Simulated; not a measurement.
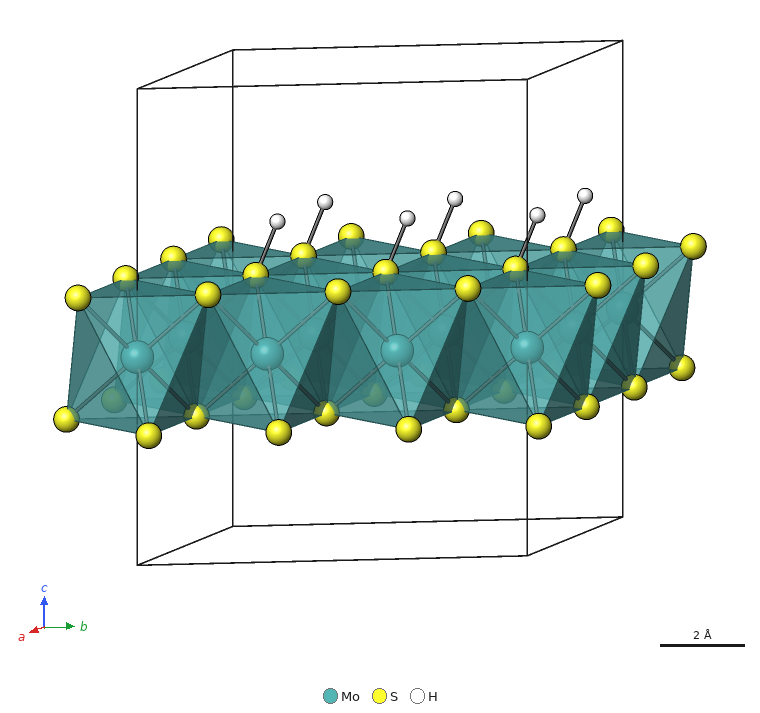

The input geometry (polyhedral view of the 2 × 3 repeat of the cell, with the vacuum cut short, seen slightly off an axis; polyhedra are completed across the faces of the cell). An atom can appear more than once, as a periodic image.

**Run report: MoHS₂, geometry relaxation (part 1 of 2)**

MoHS₂ (slab, 4 atoms in the cell), computed with DFT PBE+D3(BJ), scalar-relativistic, plane waves, PAW, PAW set soft_1, spin-polarised.

The input holds or restrains some coordinates. Forces given for the steps count only the free coordinates.

## The input
```yaml
crystal:
  lattice:
    - [3.1348195697, 0.0, 0.0]
    - [-1.5674097849, 2.7148333837, 0.0]
    - [0.0, 0.0, 18.7189726581]
  atoms:
    - { symbol: Mo, position: [0.0, 0.0, 0.2996684931] }
    - { symbol: S, position: [0.3333333333, 0.6666666667, 0.3856500455] }
    - { symbol: S, position: [0.6666666667, 0.3333333333, 0.2136869407] }
    - { symbol: H, position: [0.3333333333, 0.8333333333, 0.4543002061], spin: 1.0 }
basis:
  ecutwfc: 420
kpoints:
  mp_grid: { grid: [9, 9, 1] }
hamiltonian:
  xc: pbe
  pseudopotentials: { kind: paw, paw: { folder: soft_1 } }
  dispersion: d3bj
scf:
  occupations: { method: gaussian, width: 0.1 }
output:
  forces: true
  eigenvalues: true
  populations: true
  write_density: true
  write_potential: true
  elf: true
  volumetric_format: npy
magnetization:
  spin_polarized: true
relax:
  adjacent_minimum: "off"
  f_tol: 0.025
  max_steps: 16
  constraints: [{ sites: [0, 1, 2] }, { sites: [3], fix: xy }]
efield:
  axis: 3
  dipole_correction: true
  ramp_width: 0.04
```

Command:
```bash
dft run input.yaml --threads 1 --pin off --max-ram 3072MiB --backend cpu --events-out ev --progress --plain --runs-dir out
```

## Log
```
Engine: dft, x86_64-unknown-linux-gnu
Pseudopotentials: kind: paw
Pseudopotential: Mo, paw, valence charge 14, recommended cutoff 420 eV (normal), [file]
Pseudopotential: S, paw, valence charge 6, recommended cutoff 420 eV (normal), [file]
Pseudopotential: H, paw, valence charge 1, recommended cutoff 420 eV (normal), [file]
Functional definition: PBE
  parameter kappa = 0.804
  parameter beta = 0.06672455060314922
  exchange = pbe_x(kappa = kappa, mu = beta*pi^2/3)
  correlation = pbe_c(beta = beta)
Crystal: 4 atoms, lattice volume = 159.308 Å³
Basis set: ecut = 420 eV, 3075 PW (Γ), exchange–correlation on 48×48×256 points (8 copies of the dense FFT grid, shifted against one another)
Bands: 18, of which v1, the nominal top of the filled ones, is band 14 counted from 1 (13 counted from 0)
Symmetry: 1 space group operations
k-points: 41 of 81 (time reversal used)
Non-local potential: Mo, projectors of the file, l = 0: 3, l = 1: 2, l = 2: 2, l = 3: 1
Non-local potential: S, projectors of the file, l = 0: 2, l = 1: 2, l = 2: 1
Non-local potential: H, projectors of the file, l = 0: 2, l = 1: 1
PAW form: soft (Blöchl's): semilocal exchange-correlation on the pseudo side does not see the compensation charge
PAW one-centre angular grid: Mo, 590 points (default); XC on 64 Gauss nodes
PAW one-centre angular grid: S, 110 points (default); XC on 64 Gauss nodes
PAW one-centre angular grid: H, 110 points (default); XC on 64 Gauss nodes
Initial density: superposition of atomic densities (neutral atoms: chi_scale 0, normalization atom)
Starting moments: Σ|m| = 1 μB on 1 of 4 sites
Initial wavefunctions: pseudopotential atomic-orbital guess
Functional: x = pbe(κ = 0.804, μ = 0.2195149727645171), c = pbe(β = 0.06672455060314922)
SCF iter   1: F=—  HF=-6778.686120 eV  |F-HF|=—  |Δ(HF+E_count)|=         —  Δρ=2.89e-2 (↑2.66e-2 ↓2.89e-2)  dr2=6.81e0  dr2_m=2.29e-1  M=0.181 μB ∫|m|=0.342 μB  β_m=0.30  ethr=3.10e-3  p=-0.000 e·Å  D=-1.60e-6 V/Å  ΔV_dip=0.00 eV  dr2_dipole=6.22e-1  V_vac-E_F(+/−)=5.31/5.31 eV  ⟨swp⟩=10.9  Hψ=11903  notcnv=0
efield: sawtooth ramp at fractional position 0.8140 (placed from the atoms, in the widest stretch of the axis that holds none; the zero of the levels goes with the place), width 0.0400; the density the first Hamiltonian is built on has a dipole p = -0.000 e·Å; the dipole correction subtracts the counter field D = -1.60e-6 V/Å, which shifts the + side's vacuum level by +0.00 eV against the − side's; the planar-averaged density in the ramp window peaks in size at 3.0e-6 e/Å³
preconditioner: auto → LDOS  [metal: Δε(μ)=0.043 eV  Ē_g=9.340 eV  σ=0.100 eV  W_gap=0.24  n_scr=12 (ndim 8)  ℏωp=12.8 eV  f_vac=0.598  D(μ)=1.16/eV (n_scr^D=6)]
spin=Collinear: LDOS preconditioning applied to the charge; magnetization (m = ρ↑ − ρ↓) channel mixes plain (no charge-response kernel on spin).
SCF iter   2: F=—  HF=-6777.854647 eV  |F-HF|=—  |Δ(HF+E_count)|=   8.31e-1  Δρ=1.94e-2 (↑1.55e-2 ↓1.94e-2)  dr2=1.92e0  dr2_m=1.45e-1  M=0.184 μB ∫|m|=0.301 μB  β_m=0.30  ethr=3.10e-3  p=0.055 e·Å  D=6.22e-2 V/Å  ΔV_dip=-1.17 eV  dr2_dipole=1.10e-1  V_vac-E_F(+/−)=4.26/5.43 eV  ⟨swp⟩=3.8  Hψ=3793  notcnv=0  defer=26  κ⁻¹=1.0e0(r=1)
SCF iter   3: F=—  HF=-6777.622578 eV  |F-HF|=—  |Δ(HF+E_count)|=   2.32e-1  Δρ=1.13e-2 (↑7.69e-3 ↓1.13e-2)  dr2=1.65e-1  dr2_m=9.03e-2  M=0.179 μB ∫|m|=0.267 μB  β_m=0.30  ethr=3.10e-3  p=0.110 e·Å  D=1.25e-1 V/Å  ΔV_dip=-2.34 eV  dr2_dipole=1.39e-2  V_vac-E_F(+/−)=3.20/5.54 eV  ⟨swp⟩=3.8  Hψ=2962  notcnv=0  defer=26  κ⁻¹=9.4e-3(r=2)
SCF iter   4: F=—  HF=-6777.702097 eV  |F-HF|=—  |Δ(HF+E_count)|=   7.95e-2  Δρ=7.79e-3 (↑5.97e-3 ↓7.79e-3)  dr2=6.69e-2  dr2_m=5.72e-2  M=0.152 μB ∫|m|=0.223 μB  β_m=0.30  ethr=6.10e-4  p=0.102 e·Å  D=1.15e-1 V/Å  ΔV_dip=-2.16 eV  dr2_dipole=2.44e-3  V_vac-E_F(+/−)=3.24/5.40 eV  ⟨swp⟩=2.8  Hψ=2960  notcnv=0  defer=14  κ⁻¹=4.5e-3(r=3)
SCF iter   5: F=—  HF=-6777.740442 eV  |F-HF|=—  |Δ(HF+E_count)|=   3.83e-2  Δρ=5.11e-3 (↑4.86e-3 ↓5.11e-3)  dr2=1.49e-3  dr2_m=3.56e-2  M=0.132 μB ∫|m|=0.190 μB  β_m=0.30  ethr=2.48e-4  p=0.112 e·Å  D=1.28e-1 V/Å  ΔV_dip=-2.39 eV  dr2_dipole=3.94e-8  V_vac-E_F(+/−)=3.01/5.40 eV  ⟨swp⟩=2.1  Hψ=2446  notcnv=0  defer=14  κ⁻¹=1.3e-4(r=4)
SCF iter   6: F=—  HF=-6777.768931 eV  |F-HF|=—  |Δ(HF+E_count)|=   2.85e-2  Δρ=4.03e-3 (↑3.74e-3 ↓4.03e-3)  dr2=6.82e-4  dr2_m=2.19e-2  M=0.114 μB ∫|m|=0.162 μB  β_m=0.30  ethr=5.50e-6  p=0.114 e·Å  D=1.29e-1 V/Å  ΔV_dip=-2.42 eV  dr2_dipole=1.52e-4  V_vac-E_F(+/−)=3.01/5.42 eV  ⟨swp⟩=3.4  Hψ=3325  notcnv=0  defer=14  κ⁻¹=1.4e-5(r=5)
SCF iter   7: F=—  HF=-6777.785854 eV  |F-HF|=—  |Δ(HF+E_count)|=   1.69e-2  Δρ=3.14e-3 (↑2.98e-3 ↓3.14e-3)  dr2=2.36e-4  dr2_m=1.36e-2  M=0.099 μB ∫|m|=0.139 μB  β_m=0.52  ethr=2.53e-6  p=0.113 e·Å  D=1.28e-1 V/Å  ΔV_dip=-2.40 eV  dr2_dipole=9.00e-6  V_vac-E_F(+/−)=3.02/5.42 eV  ⟨swp⟩=2.8  Hψ=2368  notcnv=0  defer=14
Mixer restart at iter 7: flushing history
spin-set hold released at iteration 7 (site moments contracting): the magnetisation degrees of freedom join the quasi-Newton model from the next iteration; the mixer history was flushed
SCF iter   8: F=—  HF=-6777.801974 eV  |F-HF|=—  |Δ(HF+E_count)|=   1.61e-2  Δρ=2.06e-3 (↑1.83e-3 ↓2.06e-3)  dr2=2.94e-4  dr2_m=5.50e-3  M=0.075 μB ∫|m|=0.104 μB  β_m=0.56  ethr=8.74e-7  p=0.113 e·Å  D=1.28e-1 V/Å  ΔV_dip=-2.40 eV  dr2_dipole=4.33e-5  V_vac-E_F(+/−)=3.02/5.42 eV  ⟨swp⟩=3.0  Hψ=3013  notcnv=0  defer=14
density mixer auto → msr1: a metal under ldos (density of states about μ 1.03 of a free-electron gas's, 12 screened modes)
SCF iter   9: F=—  HF=-6777.813564 eV  |F-HF|=—  |Δ(HF+E_count)|=   1.16e-2  Δρ=3.48e-4 (↑3.42e-4 ↓3.48e-4)  dr2=7.44e-5  dr2_m=1.67e-4  M=0.028 μB ∫|m|=0.035 μB  β_m=0.78  ethr=8.74e-7  p=0.112 e·Å  D=1.28e-1 V/Å  ΔV_dip=-2.39 eV  dr2_dipole=1.56e-5  V_vac-E_F(+/−)=3.04/5.43 eV  ⟨swp⟩=4.2  Hψ=3710  notcnv=0  defer=14
SCF iter  10: F=—  HF=-6777.814028 eV  |F-HF|=—  |Δ(HF+E_count)|=   4.64e-4  Δρ=1.44e-4 (↑1.24e-4 ↓1.44e-4)  dr2=2.50e-5  dr2_m=2.37e-5  M=0.014 μB ∫|m|=0.017 μB  β_m=0.89  ethr=2.76e-7  p=0.112 e·Å  D=1.27e-1 V/Å  ΔV_dip=-2.38 eV  dr2_dipole=6.66e-6  V_vac-E_F(+/−)=3.04/5.43 eV  ⟨swp⟩=3.3  Hψ=3162  notcnv=0  defer=13
SCF iter  11: F=—  HF=-6777.814073 eV  |F-HF|=—  |Δ(HF+E_count)|=   4.52e-5  Δρ=5.88e-5 (↑5.88e-5 ↓4.62e-5)  dr2=2.23e-6  dr2_m=3.77e-6  M=0.005 μB ∫|m|=0.006 μB  β_m=0.95  ethr=5.79e-8  p=0.112 e·Å  D=1.27e-1 V/Å  ΔV_dip=-2.38 eV  dr2_dipole=1.92e-7  V_vac-E_F(+/−)=3.05/5.43 eV  ⟨swp⟩=20.0  Hψ=16760  notcnv=0
SCF iter  12: F=—  HF=-6777.814080 eV  |F-HF|=—  |Δ(HF+E_count)|=   6.69e-6  Δρ=2.43e-5 (↑1.79e-5 ↓2.43e-5)  dr2=1.29e-6  dr2_m=4.40e-7  M=0.001 μB ∫|m|=0.002 μB  β_m=0.90  ethr=8.26e-9  p=0.112 e·Å  D=1.27e-1 V/Å  ΔV_dip=-2.38 eV  dr2_dipole=4.98e-8  V_vac-E_F(+/−)=3.05/5.43 eV  ⟨swp⟩=14.7  Hψ=14332  notcnv=0
SCF iter  13: F=—  HF=-6777.814080 eV  |F-HF|=—  |Δ(HF+E_count)|=   4.69e-7  Δρ=6.12e-6 (↑5.59e-6 ↓6.12e-6)  dr2=2.06e-7  dr2_m=2.25e-8  M=0.000 μB ∫|m|=0.000 μB  β_m=0.82  ethr=4.77e-9  p=0.112 e·Å  D=1.27e-1 V/Å  ΔV_dip=-2.38 eV  dr2_dipole=1.32e-8  V_vac-E_F(+/−)=3.05/5.43 eV  ⟨swp⟩=13.8  Hψ=13618  notcnv=0
SCF iter  14: F=-6777.814080 eV  HF=-6777.814080 eV  |F-HF|=9.13e-9  |Δ(HF+E_count)|=   1.39e-8  Δρ=2.40e-6 (↑1.73e-6 ↓2.40e-6)  dr2=2.29e-8  dr2_m=3.69e-9  M=0.000 μB ∫|m|=0.000 μB  ethr=7.62e-10  p=0.112 e·Å  D=1.27e-1 V/Å  ΔV_dip=-2.38 eV  dr2_dipole=3.56e-9  V_vac-E_F(+/−)=3.05/5.43 eV  ⟨swp⟩=11.8  Hψ=11641  notcnv=0
WARN: the starting moments were not kept: the SCF closed with an absolute magnetisation of 1.1e-4 μB, where they sum to 1 μB in size (1 site). That is at most 0.1 of that sum. Measured as dr2_m measures the in/out step, that magnetisation stands 2.3e-9 eV from none, at or under the dr2_threshold of 1.6e-5 eV: it is no larger than a step whose dr2_m would equal this threshold. The system may hold no moment; this SCF shows only that its start led to no more than that. To try another start: raise the starting moments (crystal.atoms[].spin, magnetization.per_species, magnetization.initial_magnetization, or on a non-collinear deck that types none of these the spinor_matrix: blocks that start its atoms; where the total moment is fixed, keep their sum and leave initial_magnetization as it is; typed ones take the place of any that the run laid by itself, positive ones on a crystal's lanthanoids without a Hubbard term where scf.initial_density.shell_occupations: [] is typed) or, if the notice of its spin-set hold's release reads "site moments contracting" or "site moments show no strong build", lengthen the hold (scf.mixing.spin_hold: { on: { confirm: 4 } }). Each may lead to a state that holds a moment. A second SCF, from the converged charge density, with the starting moments and any scf.initial_density.shell_occupations laid on it anew, would have followed, and was not run: the deck does not ask for one (magnetization.retry_lost_moments is false, the default). To let it run, set magnetization.retry_lost_moments: true and run the deck again, where that key's refused combinations let it; where memory then withholds it, that run's warning says so.
SCF 1 converged in 14 iterations: F = -6777.814080 eV  dr2 = 2.29e-8
  greatest PAW one-centre occupation: 0.999 electrons in one spin orbital (limit 2), on the Mo atom at site 0 (counted from 0), in its partial waves of l = 0
relax step   1: F+E_penalty+E_count = -6777.81408042 eV  Δ(F+E_penalty+E_count) = +0.000e0 eV  max|allowed force component| = 8.054e-2 eV/Å  Δτ_max = 0.0000 Å  (14 SCF iters, dr2 threshold 1.56e-5 eV, accepted)
Initial density: handed on by an earlier stage of this run
Starting moments: Σ|m| = 1 μB on 1 of 4 sites; this step starts from the density that it was given
Initial wavefunctions: those handed on with the density
iter 1 solved again at ethr=7.84e-8 eV; its pass at ethr=3.10e-3 eV (dr2=2.12e-5 eV) is discarded
SCF iter   1: F=—  HF=-6777.814216 eV  |F-HF|=—  |Δ(HF+E_count)|=         —  Δρ=1.38e-4 (↑6.22e-5 ↓1.38e-4)  dr2=2.12e-5  dr2_m=1.05e-5  M=0.001 μB ∫|m|=0.001 μB  β_m=0.30  ethr=7.84e-8  p=0.112 e·Å  D=1.27e-1 V/Å  ΔV_dip=-2.38 eV  dr2_dipole=1.99e-6  V_vac-E_F(+/−)=3.05/5.43 eV  ⟨swp⟩=2.0  Hψ=5658  notcnv=0
efield: sawtooth ramp at fractional position 0.8140 (handed on by an earlier solve), width 0.0400; the density the first Hamiltonian is built on has a dipole p = 0.112 e·Å; the dipole correction subtracts the counter field D = 1.27e-1 V/Å, which shifts the + side's vacuum level by -2.38 eV against the − side's; the planar-averaged density in the ramp window peaks in size at 3.8e-6 e/Å³
preconditioner: auto → LDOS  [metal: Δε(μ)=0.015 eV  Ē_g=8.417 eV  σ=0.100 eV  W_gap=0.08  n_scr=12 (ndim 8)  ℏωp=12.8 eV  f_vac=0.612  D(μ)=2.38/eV (n_scr^D=8)]
spin=Collinear: LDOS preconditioning applied to the charge; magnetization (m = ρ↑ − ρ↓) channel mixes plain (no charge-response kernel on spin).
SCF iter   2: F=—  HF=-6777.814225 eV  |F-HF|=—  |Δ(HF+E_count)|=   8.49e-6  Δρ=9.86e-5 (↑4.49e-5 ↓9.86e-5)  dr2=1.13e-5  dr2_m=5.70e-6  M=0.000 μB ∫|m|=0.001 μB  β_m=0.64  ethr=7.84e-8  p=0.112 e·Å  D=1.27e-1 V/Å  ΔV_dip=-2.38 eV  dr2_dipole=1.48e-6  V_vac-E_F(+/−)=3.05/5.43 eV  ⟨swp⟩=1.5  Hψ=1521  notcnv=0
density mixer auto → msr1: a metal under ldos (density of states about μ 1.03 of a free-electron gas's, 12 screened modes)
SCF iter   3: F=—  HF=-6777.814238 eV  |F-HF|=—  |Δ(HF+E_count)|=   1.30e-5  Δρ=1.31e-5 (↑1.31e-5 ↓9.45e-6)  dr2=1.04e-6  dr2_m=1.25e-7  M=0.000 μB ∫|m|=0.000 μB  β_m=0.82  ethr=4.18e-8  p=0.112 e·Å  D=1.27e-1 V/Å  ΔV_dip=-2.37 eV  dr2_dipole=2.26e-7  V_vac-E_F(+/−)=3.05/5.43 eV  ⟨swp⟩=2.2  Hψ=2250  notcnv=0
SCF iter   4: F=—  HF=-6777.814238 eV  |F-HF|=—  |Δ(HF+E_count)|=   4.25e-7  Δρ=5.96e-6 (↑5.96e-6 ↓5.63e-6)  dr2=1.86e-7  dr2_m=6.48e-9  M=0.000 μB ∫|m|=0.000 μB  β_m=0.76  ethr=3.85e-9  p=0.112 e·Å  D=1.27e-1 V/Å  ΔV_dip=-2.37 eV  dr2_dipole=3.47e-9  V_vac-E_F(+/−)=3.06/5.43 eV  ⟨swp⟩=2.0  Hψ=2246  notcnv=0
iter 5 did not close the SCF: its close was put off for a magnetic moment that had not settled (scf_convergence_deferred on its scf_iter line)
SCF iter   5: F=-6777.814238 eV  HF=-6777.814238 eV  |F-HF|=8.24e-9  |Δ(HF+E_count)|=   4.25e-8  Δρ=1.64e-6 (↑1.42e-6 ↓1.64e-6)  dr2=1.73e-8  dr2_m=2.76e-9  M=0.000 μB ∫|m|=0.000 μB  β_m=0.84  ethr=3.70e-10  p=0.112 e·Å  D=1.27e-1 V/Å  ΔV_dip=-2.37 eV  dr2_dipole=4.41e-9  V_vac-E_F(+/−)=3.06/5.43 eV  ⟨swp⟩=13.5  Hψ=12444  notcnv=0
iter 6 did not close the SCF: its close was put off for a magnetic moment that had not settled (scf_convergence_deferred on its scf_iter line)
SCF iter   6: F=-6777.814238 eV  HF=-6777.814238 eV  |F-HF|=1.39e-9  |Δ(HF+E_count)|=   8.26e-9  Δρ=8.63e-7 (↑8.63e-7 ↓6.08e-7)  dr2=2.76e-9  dr2_m=3.81e-10  M=0.000 μB ∫|m|=0.000 μB  β_m=0.81  ethr=6.40e-11  p=0.112 e·Å  D=1.27e-1 V/Å  ΔV_dip=-2.37 eV  dr2_dipole=4.77e-10  V_vac-E_F(+/−)=3.06/5.43 eV  ⟨swp⟩=7.2  Hψ=9912  notcnv=0
iter 7 did not close the SCF: its close was put off for a magnetic moment that had not settled (scf_convergence_deferred on its scf_iter line)
SCF iter   7: F=-6777.814238 eV  HF=-6777.814238 eV  |F-HF|=2.55e-11  |Δ(HF+E_count)|=  3.50e-10  Δρ=2.30e-7 (↑2.30e-7 ↓2.09e-7)  dr2=1.26e-10  dr2_m=5.74e-11  M=0.000 μB ∫|m|=0.000 μB  β_m=0.84  ethr=1.02e-11  p=0.111 e·Å  D=1.27e-1 V/Å  ΔV_dip=-2.37 eV  dr2_dipole=9.38e-12  V_vac-E_F(+/−)=3.06/5.43 eV  ⟨swp⟩=7.0  Hψ=9442  notcnv=0
SCF iter   8: F=-6777.814238 eV  HF=-6777.814238 eV  |F-HF|=1.82e-12  |Δ(HF+E_count)|=  1.20e-10  Δρ=1.16e-7 (↑1.01e-7 ↓1.16e-7)  dr2=2.46e-11  dr2_m=1.35e-11  M=0.000 μB ∫|m|=0.000 μB  ethr=1.00e-12  p=0.111 e·Å  D=1.27e-1 V/Å  ΔV_dip=-2.37 eV  dr2_dipole=3.31e-12  V_vac-E_F(+/−)=3.06/5.43 eV  ⟨swp⟩=6.0  Hψ=8576  notcnv=0
the starting moments were not kept: the SCF closed with an absolute magnetisation of 9.9e-6 μB, where they sum to 1 μB in size (1 site). That is at most 0.1 of that sum. Measured as dr2_m measures the in/out step, that magnetisation stands 1.6e-11 eV from none, at or under the dr2_threshold of 1.0e-7 eV: it is no larger than a step whose dr2_m would equal this threshold.
SCF 2 converged in 8 iterations: F = -6777.814238 eV  dr2 = 2.46e-11
relax step   2: F+E_penalty+E_count = -6777.81423821 eV  Δ(F+E_penalty+E_count) = -1.578e-4 eV  max|allowed force component| = 4.235e-2 eV/Å  Δτ_max = 0.0026 Å  (8 SCF iters, accepted)
```

The PBE+D3(BJ) relaxation behind this (4 atoms in its input) took 2.9 min of wall time on one thread of Intel Xeon Platinum 8259CL (Skylake/Cascade Lake), with a peak memory of 0.58 GiB. The host was shared, so the time is rough. The program was a development build.
